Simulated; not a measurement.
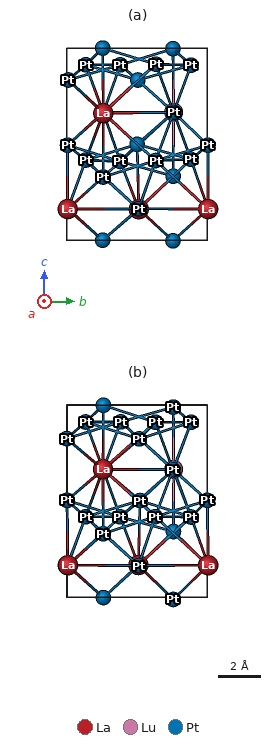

The structure of crystalline La$_{3}$LuPt$_{20}$ (a generated structure, set up in P1) before (top) and after (bottom) a relaxation, at one scale.

A ball-and-stick model of the cell of the calculation (origin shifted), seen along the a axis.

Theory: DFT PBEsol, scalar-relativistic, plane waves, PAW.

Input file:
```yaml
crystal:
  lattice:
    - [5.3513798546, 0.0, 4.3782817322]
    - [-5.3513798546, 0.0, 4.3782817322]
    - [0.0, -9.2688617987, 0.0]
  atoms:
    - { symbol: La, position: [0.7494375446, 0.248353632, 0.4970836883] }
    - { symbol: La, position: [0.2485684869, 0.7545051252, 0.496371511] }
    - { symbol: La, position: [0.501647538, 0.5018348745, 0.9959754824] }
    - { symbol: Lu, position: [-0.0051124798, 0.0026223243, 1.0015127939] }
    - { symbol: Pt, position: [0.2508321997, 0.7479217965, 0.1689502593] }
    - { symbol: Pt, position: [0.7506922018, 0.2528738904, 0.1692671268] }
    - { symbol: Pt, position: [0.9948276007, -0.0005743122, 0.668380733] }
    - { symbol: Pt, position: [0.4947790013, 0.5009249722, 0.6640194601] }
    - { symbol: Pt, position: [0.4989643818, 0.4974512469, 0.3352082029] }
    - { symbol: Pt, position: [0.0046992522, -0.0021856303, 0.331938426] }
    - { symbol: Pt, position: [0.2487663725, 0.7426781714, 0.8343563197] }
    - { symbol: Pt, position: [0.7498221841, 0.2471174025, 0.8294976897] }
    - { symbol: Pt, position: [0.7516504443, 0.7523298289, 0.498825376] }
    - { symbol: Pt, position: [0.2524829311, 0.2510595644, 0.4990259573] }
    - { symbol: Pt, position: [0.5014365995, 0.0020496162, 1.0004609315] }
    - { symbol: Pt, position: [-0.0023843324, 0.5019913972, 1.000533164] }
    - { symbol: Pt, position: [0.6253518552, 0.8758479427, 0.2514245655] }
    - { symbol: Pt, position: [0.1239588468, 0.3767548554, 0.2482849048] }
    - { symbol: Pt, position: [0.3733772002, 0.1255843785, 0.7561393528] }
    - { symbol: Pt, position: [0.8763571644, 0.6230688385, 0.745119443] }
    - { symbol: Pt, position: [0.8766522923, 0.6233476222, 0.247845987] }
    - { symbol: Pt, position: [0.3734699912, 0.1266374672, 0.2461191557] }
    - { symbol: Pt, position: [0.6254849655, 0.8743020592, 0.7498901441] }
    - { symbol: Pt, position: [0.1269270046, 0.3768380427, 0.7523473152] }
basis:
  ecutwfc: 420
kpoints:
  mp_grid: { grid: [4, 4, 4] }
hamiltonian:
  xc: pbesol
scf:
  occupations: { method: gaussian, width: 0.05 }
output:
  forces: true
  stress: true
  eigenvalues: true
relax:
  adjacent_minimum: "off"
  f_tol: 0.03
  max_steps: 45
  cell: { stress_tol: 0.2 }
```

Command:
```bash
dft run input.yaml --threads 8 --pin off --max-ram 14336MiB --backend cpu --events-out ev --progress --plain --runs-dir out
```

Question: Summarise the run.

Answer: The run was cut off at its time limit before the relaxation converged, so the last structure is only a point on the way. Pt11 moves most relative to the cell: 0.15 Å roughly along [−1 3 1]. Largest moves by element: Pt 0.15 Å, La 0.06 Å, Lu 0.04 Å. Cell: a 6.914 → 6.907 Å (−0.1 %), b 6.914 → 6.903 Å (−0.2 %), c 9.269 → 9.281 Å (+0.1 %), γ 101.4° → 101.3°. Volume −0.1 %. Some distances before and after: Lu4–Pt11 3.156 → 2.991 Å, La2–Pt5 3.035 → 3.192 Å, Lu4–Pt5 3.143 → 2.986 Å, Pt11–Pt24 2.616 → 2.753 Å. After 1 geometry step the energy has fallen by 6.6 meV per atom. Largest force component: 0.84 eV/Å at the start, 0.74 eV/Å at the end. The pressure goes from 0.25 to 0.38 GPa. Cost: 6.3 min on 8 threads of Arm Neoverse V1, with other jobs on the host, peak memory 5.9 GiB.
